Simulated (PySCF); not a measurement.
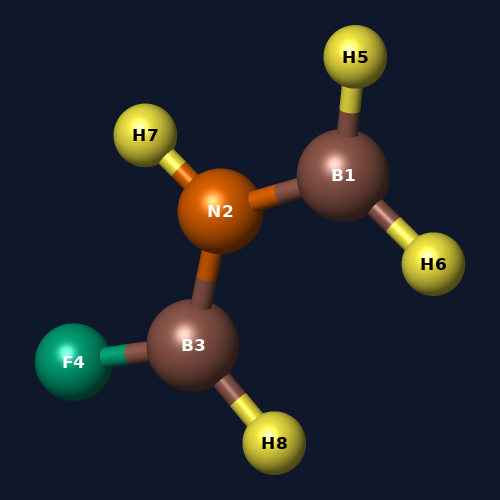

Every bond is drawn as one stick. Computed geometry: PBE0-D3(BJ)/def2-SVP optimisation. No frequency run is at hand to confirm it as a minimum. Method: PBE0/STO-3G (PySCF 2.14.0).

List the Mayer bond orders of B1–N2, B1–H5, B1–H6, N2–B3, N2–H7, B3–F4, B3–H8.

| bond | Mayer order | length (Å) |
| --- | --- | --- |
| B1–N2 | 1.29 | 1.414 |
| B1–H5 | 0.98 | 1.208 |
| B1–H6 | 0.98 | 1.207 |
| N2–B3 | 1.10 | 1.423 |
| N2–H7 | 0.92 | 1.017 |
| B3–F4 | 1.28 | 1.329 |
| B3–H8 | 0.95 | 1.205 |

The PBE0/STO-3G NMR shielding run behind this (8 atoms in its input) took 1.1 s of wall time on one thread of Arm Neoverse V2, with a peak memory of 0.47 GiB. The host was shared with other jobs.
